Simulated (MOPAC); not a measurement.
CH5Al: geometry relaxation (part 1 of 2)

CH5Al, computed with PM6-D3H4, closed shell, dispersion D3H4 (MOPAC 23.2.5).

The atoms were displaced at random from an optimised geometry.

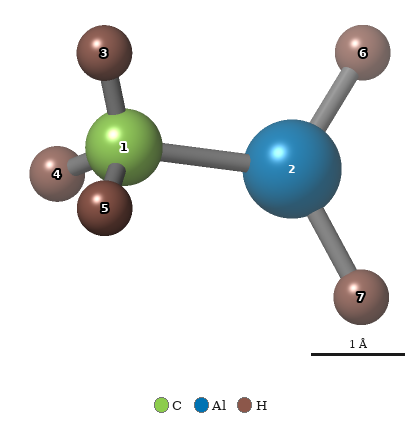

Fig. 1: The input geometry (ball-and-stick view, seen at a tilt; atoms are numbered from 1 in the order of the input). Sticks mark near contacts. Bond lengths as drawn: Al–C 1.95 Å, Al–H 1.57 to 1.63 Å and C–H 1.08 to 1.11 Å.

**Input file (job.mop)**
```
PM6-D3H4 MULLIK CYCLES=300 GNORM=0.01 BONDS DISP EF AUX(PRECISION=6) THREADS=1
CH5Al
[CH3][AlH2]
C     -0.446227 +1    -0.694942 +1    -0.345469 +1
Al     0.575453 +1     0.788388 +1     0.409944 +1
H     -1.044005 +1    -1.216496 +1     0.390031 +1
H     -1.124216 +1    -0.291491 +1    -1.132490 +1
H      0.190073 +1    -1.414540 +1    -0.844041 +1
H      0.010002 +1     1.568900 +1     1.727014 +1
H      1.930732 +1     1.267050 +1    -0.233264 +1
```

Command:
```bash
mopac job.mop
```

**Output**
```
MOPAC v23.2.5
PM6-D3H4 CALCULATION RESULTS

 *  PM6-D3H4   - CORRECT DISPERSION AND HYDROGEN BOND TERMS USING THE D3H4 METHOD
 *  EF         - USE EF ROUTINE FOR MINIMUM SEARCH
 *  THREADS=1  - MULTI-THREADING NOT USED
 *  CYCLES=    - DO A MAXIMUM OF 300 STEPS
 *  GNORM      - EXIT WHEN GRADIENT NORM DROPS BELOW 0.010
 *  AUX        - OUTPUT AUXILIARY INFORMATION
 *  DISP       - PRINT DISPERSION AND HYDROGEN BOND ENERGIES
 *  BONDS      - FINAL BOND-ORDER MATRIX TO BE PRINTED
 *  MULLIK     - THE MULLIKEN ANALYSIS TO BE PERFORMED
PM6-D3H4 MULLIK CYCLES=300 GNORM=0.01 BONDS DISP EF AUX(PRECISION=6) THREADS=1
 CH5Al
 [CH3][AlH2]
   ATOM   CHEMICAL          X               Y               Z
  NUMBER   SYMBOL      (ANGSTROMS)     (ANGSTROMS)     (ANGSTROMS)

     1       C         -0.44622700  *  -0.69494200  *  -0.34546900  *
     2      Al          0.57545300  *   0.78838800  *   0.40994400  *
     3       H         -1.04400500  *  -1.21649600  *   0.39003100  *
     4       H         -1.12421600  *  -0.29149100  *  -1.13249000  *
     5       H          0.19007300  *  -1.41454000  *  -0.84404100  *
     6       H          0.01000200  *   1.56890000  *   1.72701400  *
     7       H          1.93073200  *   1.26705000  *  -0.23326400  *

          CARTESIAN COORDINATES

    NO.       ATOM           X           Y           Z

     1         C         -0.4462     -0.6949     -0.3455
     2        Al          0.5755      0.7884      0.4099
     3         H         -1.0440     -1.2165      0.3900
     4         H         -1.1242     -0.2915     -1.1325
     5         H          0.1901     -1.4145     -0.8440
     6         H          0.0100      1.5689      1.7270
     7         H          1.9307      1.2671     -0.2333

           Empirical Formula: C H5 Al  =     7 atoms

      MOLECULAR POINT GROUP   :   Cs

      RHF CALCULATION, NO. OF DOUBLY OCCUPIED LEVELS = 6

          Geometry optimization using EF

          DIAGONAL MATRIX USED AS START HESSIAN
```

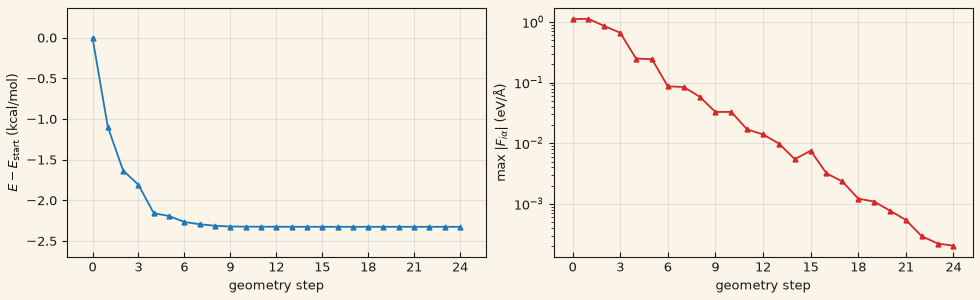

Fig. 2: Progress of the relaxation, step by step (steps are counted from 0).

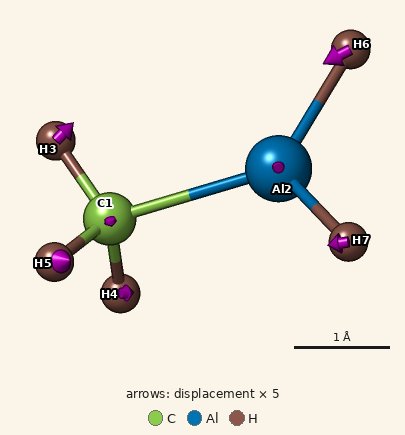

Fig. 3: The starting structure with the displacements as pink arrows, magnified 5 times (ball-and-stick view, seen at a tilt). The two geometries are laid on each other by the best rigid fit. After 24 geometry steps the energy has fallen by 2.33 kcal/mol. Largest force component: 1.1 eV/Å at the start, 0.0002 eV/Å at the end. The atom that moves furthest after the best rigid fit is H6 (0.067 Å). By element the largest moves are H 0.067 Å, C 0.019 Å, Al 0.019 Å. Among the contacts that change: Al2–H6 1.632 → 1.566 Å, C1–H3 1.082 → 1.107 Å, Al2–H7 1.575 → 1.566 Å, C1–H4 1.114 → 1.109 Å. Among the angles that change: H4–C1–H5 105.8° → 110.0°, Al2–C1–H3 113.1° → 109.1°, Al2–C1–H5 112.1° → 109.0°. (Atoms are counted from 1 in the order of the input.)

```
 CYCLE:     1 TIME:   0.008 TIME LEFT:  2.00D  GRAD.:    55.714 HEAT:  57.71781
 CYCLE:     2 TIME:   0.008 TIME LEFT:  2.00D  GRAD.:    47.080 HEAT:  56.62074
 CYCLE:     3 TIME:   0.000 TIME LEFT:  2.00D  GRAD.:    28.321 HEAT:  56.08520
 CYCLE:     4 TIME:   0.000 TIME LEFT:  2.00D  GRAD.:    28.658 HEAT:  55.90950
 CYCLE:     5 TIME:   0.008 TIME LEFT:  2.00D  GRAD.:    10.799 HEAT:  55.56047
 CYCLE:     6 TIME:   0.000 TIME LEFT:  2.00D  GRAD.:    11.051 HEAT:  55.52557
 CYCLE:     7 TIME:   0.000 TIME LEFT:  2.00D  GRAD.:     3.413 HEAT:  55.45259
 CYCLE:     8 TIME:   0.008 TIME LEFT:  2.00D  GRAD.:     3.680 HEAT:  55.42456
 CYCLE:     9 TIME:   0.000 TIME LEFT:  2.00D  GRAD.:     2.603 HEAT:  55.40561
 CYCLE:    10 TIME:   0.008 TIME LEFT:  2.00D  GRAD.:     1.334 HEAT:  55.39663
 CYCLE:    11 TIME:   0.000 TIME LEFT:  2.00D  GRAD.:     1.172 HEAT:  55.39484
 CYCLE:    12 TIME:   0.000 TIME LEFT:  2.00D  GRAD.:     0.548 HEAT:  55.39405
 CYCLE:    13 TIME:   0.008 TIME LEFT:  2.00D  GRAD.:     0.449 HEAT:  55.39377
 CYCLE:    14 TIME:   0.000 TIME LEFT:  2.00D  GRAD.:     0.428 HEAT:  55.39325
 CYCLE:    15 TIME:   0.000 TIME LEFT:  2.00D  GRAD.:     0.298 HEAT:  55.39311
 CYCLE:    16 TIME:   0.008 TIME LEFT:  2.00D  GRAD.:     0.288 HEAT:  55.39284
 CYCLE:    17 TIME:   0.000 TIME LEFT:  2.00D  GRAD.:     0.151 HEAT:  55.39278
 CYCLE:    18 TIME:   0.000 TIME LEFT:  2.00D  GRAD.:     0.099 HEAT:  55.39275
 CYCLE:    19 TIME:   0.008 TIME LEFT:  2.00D  GRAD.:     0.062 HEAT:  55.39273
 CYCLE:    20 TIME:   0.000 TIME LEFT:  2.00D  GRAD.:     0.048 HEAT:  55.39272
 CYCLE:    21 TIME:   0.000 TIME LEFT:  2.00D  GRAD.:     0.034 HEAT:  55.39272
 CYCLE:    22 TIME:   0.008 TIME LEFT:  2.00D  GRAD.:     0.029 HEAT:  55.39272
 CYCLE:    23 TIME:   0.000 TIME LEFT:  2.00D  GRAD.:     0.015 HEAT:  55.39272
 CYCLE:    24 TIME:   0.000 TIME LEFT:  2.00D  GRAD.:     0.010 HEAT:  55.39272
 CYCLE:    25 TIME:   0.008 TIME LEFT:  2.00D  GRAD.:     0.007 HEAT:  55.39272

     GRADIENT =  0.00719 IS LESS THAN CUTOFF =  0.01000

 -------------------------------------------------------------------------------
 PM6-D3H4 MULLIK CYCLES=300 GNORM=0.01 BONDS DISP EF AUX(PRECISION=6) THREADS=1
 CH5Al
 [CH3][AlH2]

     GEOMETRY OPTIMISED USING EIGENVECTOR FOLLOWING (EF).
     SCF FIELD WAS ACHIEVED

                              PM6-D3H4 CALCULATION

          FINAL HEAT OF FORMATION =         55.39272 KCAL/MOL =     231.76314 KJ/MOL

          TOTAL ENERGY            =      -5521.71836 KCAL/MOL = ELECTRONIC ENERGY + CORE-CORE REPULSION
          ENERGY OF ATOMS         =       5572.64324 KCAL/MOL
                              SUM =         50.92487 KCAL/MOL
          DISPERSION ENERGY       =         -0.24717 KCAL/MOL
          H - H CORRECTION ENERGY =          4.71502 KCAL/MOL
                              SUM =         55.39272 KCAL/MOL = FINAL HEAT OF FORMATION

          TOTAL ENERGY            =       -239.44437 EV
          ELECTRONIC ENERGY       =       -620.95678 EV
          CORE-CORE REPULSION     =        381.51241 EV
          COSMO AREA              =         94.30 SQUARE ANGSTROMS
          COSMO VOLUME            =         80.42 CUBIC ANGSTROMS

          GRADIENT NORM           =          0.00719          =       0.00272 PER ATOM
          IONIZATION POTENTIAL    =         10.853491 EV
          HOMO LUMO ENERGIES (EV) =        -10.853  1.094
          NO. OF FILLED LEVELS    =          6
          MOLECULAR WEIGHT        =         44.0320         POINT GROUP:  Cs

          MOLECULAR DIMENSIONS (Angstroms)

            Atom       Atom       Distance
            H     7    H     3     3.86858
            H     6    H     5     3.67781
            H     4    H     6     1.55485

          SCF CALCULATIONS        =         27

          WALL-CLOCK TIME         =      0.094 SECONDS
          COMPUTATION TIME        =      0.060 SECONDS

   ATOM   CHEMICAL          X               Y               Z
  NUMBER   SYMBOL      (ANGSTROMS)     (ANGSTROMS)     (ANGSTROMS)

     1       C         -0.44808166  *  -0.68887577  *  -0.35827556  *
     2      Al          0.56685047  *   0.78828616  *   0.41654198  *
     3       H         -1.03428784  *  -1.18316148  *   0.43977778  *
     4       H         -1.12957971  *  -0.26333623  *  -1.12322223  *
     5       H          0.25498941  *  -1.40100068  *  -0.83120717  *
     6       H          0.00841333  *   1.51686374  *   1.68573092  *
     7       H          1.91396256  *   1.22364346  *  -0.25375781  *

                             CARTESIAN COORDINATES

   1    C       -0.448081657    -0.688875768    -0.358275563
   2   Al        0.566850467     0.788286161     0.416541975
   3    H       -1.034287839    -1.183161482     0.439777778
   4    H       -1.129579709    -0.263336234    -1.123222229
   5    H        0.254989406    -1.401000684    -0.831207167
   6    H        0.008413334     1.516863739     1.685730924
   7    H        1.913962558     1.223643459    -0.253757811

           Empirical Formula: C H5 Al  =     7 atoms

      MOLECULAR POINT GROUP   :   Cs

                  EIGENVALUES
 -23.68095 -14.73596 -13.53823 -13.41917 -11.38153 -10.85349   1.09409   3.83275
   5.34073   5.87445   6.32375   6.55701   7.29100 107.32739 107.41918 107.82621
 109.36468 109.40069

              NET ATOMIC CHARGES AND DIPOLE CONTRIBUTIONS

  ATOM NO.   TYPE          CHARGE      No. of ELECS.   s-Pop       p-Pop       d-Pop
    1          C          -0.711160        4.7112     1.11149     3.59967
    2         Al           0.398952        2.6010     1.06494     1.50399     0.03211
    3          H           0.164634        0.8354     0.83537
    4          H           0.166854        0.8331     0.83315
    5          H           0.164751        0.8352     0.83525
    6          H          -0.091977        1.0920     1.09198
    7          H          -0.092055        1.0921     1.09206
 DIPOLE           X         Y         Z       TOTAL
 POINT-CHG.     0.245     0.397     0.179     0.500
 HYBRID        -0.259    -0.360    -0.202     0.488
 SUM           -0.014     0.037    -0.023     0.046

          ATOMIC ORBITAL ELECTRON POPULATIONS

     Atom    s        px        py        pz      x^2-y^2     xz        z^2       yz        xy
    1  C   1.11149   1.19612   1.21942   1.18412
    2 Al   1.06494   0.57544   0.41189   0.51666   0.00587   0.00692   0.00419   0.00745   0.00768
    3  H   0.83537
    4  H   0.83315
    5  H   0.83525
    6  H   1.09198
    7  H   1.09206

          BONDING CONTRIBUTION OF EACH M.O.

  2.0448  1.7992  1.9579  1.9829  2.0293  1.8805 -0.1028 -2.1353 -1.7484 -1.8268
 -1.9321 -1.9366 -1.9085 -0.0001 -0.0177 -0.0122 -0.0376 -0.0366

            (VALENCIES)   BOND ORDERS

     1  C     (3.856)     2 Al 0.968     3  H 0.958     5  H 0.958     4  H 0.947     6  H 0.013     7  H 0.013

     2 Al     (2.937)     1  C 0.968     6  H 0.963     7  H 0.963     4  H 0.023     5  H 0.011     3  H 0.010

     3  H     (0.973)     1  C 0.958     2 Al 0.010

     4  H     (0.972)     1  C 0.947     2 Al 0.023

     5  H     (0.973)     1  C 0.958     2 Al 0.011

     6  H     (0.992)     2 Al 0.963     1  C 0.013     7  H 0.013

     7  H     (0.992)     2 Al 0.963     1  C 0.013     6  H 0.013

           MULLIKEN POPULATION ANALYSIS

        MULLIKEN POPULATIONS AND CHARGES

      NO.  ATOM   POPULATION      CHARGE
        1    C     5.022768     -1.022768
        2   Al     2.158471      0.841529
        3    H     0.809333      0.190667
        4    H     0.808665      0.191335
        5    H     0.809270      0.190730
        6    H     1.195674     -0.195674
        7    H     1.195820     -0.195820

          Chemical-Potential Equalization

          Energy                    =                  NaN   kcal/mol
          Pot(1)                    =                  NaN   eV
          Dipole correction(1)      =                  NaN   au

 *                    *
 * JOB ENDED NORMALLY *
 *                    *

 TOTAL JOB TIME:             0.09 SECONDS

 == MOPAC DONE ==
```

**Trajectory as extended XYZ (Å, eV, eV/Å), 25 frames, from step=0 to step=24**
```
7
Properties=species:S:1:pos:R:3:forces:R:3 step=0 energy=2.50288
C    -0.4462   -0.6949   -0.3455   -0.2608   0.3746  -0.5780
Al    0.5755    0.7884    0.4099   -0.3806   0.6250   1.0925
H    -1.0440   -1.2165    0.3900   -0.3065  -0.0657   0.7494
H    -1.1242   -0.2915   -1.1325   -0.0640   0.2984   0.0639
H     0.1901   -1.4145   -0.8440    0.7882  -0.3770  -0.2147
H     0.0100    1.5689    1.7270    0.4213  -0.7107  -1.1209
H     1.9307    1.2671   -0.2333   -0.1976  -0.1445   0.0078
7
Properties=species:S:1:pos:R:3:forces:R:3 step=1 energy=2.45531
C    -0.4506   -0.6949   -0.3700   -0.0141  -0.0810   0.9418
Al    0.5753    0.7974    0.4337    0.1474  -0.7635  -1.1285
H    -1.0481   -1.2214    0.4381    0.3599   0.4482  -0.3699
H    -1.1269   -0.2866   -1.1238   -0.2563   0.3142  -0.1762
H     0.2043   -1.4305   -0.8559    0.3554   0.0233   0.0216
H     0.0218    1.5454    1.6597   -0.2816   0.2442   0.5599
H     1.9270    1.2599   -0.2488   -0.3108  -0.1855   0.1512
7
Properties=species:S:1:pos:R:3:forces:R:3 step=2 energy=2.43208
C    -0.4471   -0.6890   -0.3432   -0.0914  -0.3643  -0.8588
Al    0.5721    0.7900    0.4176   -0.0358  -0.1514  -0.0798
H    -1.0428   -1.2117    0.4267    0.0695   0.1694   0.0957
H    -1.1297   -0.2722   -1.1389    0.1857   0.0175   0.4161
H     0.2168   -1.4307   -0.8719   -0.0358   0.3973   0.3941
H     0.0182    1.5400    1.6709   -0.0942   0.0137   0.1100
H     1.9204    1.2591   -0.2269    0.0019  -0.0823  -0.0774
7
Properties=species:S:1:pos:R:3:forces:R:3 step=3 energy=2.42447
C    -0.4466   -0.6950   -0.3608   -0.1348   0.1202   0.3114
Al    0.5713    0.7864    0.4088   -0.3851   0.2128   0.6650
H    -1.0382   -1.1974    0.4312    0.0261   0.0797   0.0907
H    -1.1282   -0.2641   -1.1083   -0.1864   0.1412  -0.2178
H     0.2209   -1.4161   -0.8358    0.3576  -0.1837  -0.1634
H     0.0135    1.5447    1.6969    0.1473  -0.3548  -0.5155
H     1.9174    1.2566   -0.2180    0.1753  -0.0154  -0.1704
7
Properties=species:S:1:pos:R:3:forces:R:3 step=4 energy=2.40933
C    -0.4473   -0.6960   -0.3580   -0.0468   0.2493  -0.0101
Al    0.5699    0.7876    0.4180    0.0519  -0.0806  -0.1296
H    -1.0364   -1.1935    0.4280   -0.0637  -0.0125   0.1765
H    -1.1301   -0.2603   -1.1175   -0.0124   0.0413  -0.0125
H     0.2258   -1.4171   -0.8411    0.2359  -0.0603  -0.0631
H     0.0160    1.5366    1.6756   -0.0667  -0.0315   0.0443
H     1.9200    1.2555   -0.2360   -0.0982  -0.1056  -0.0055
```
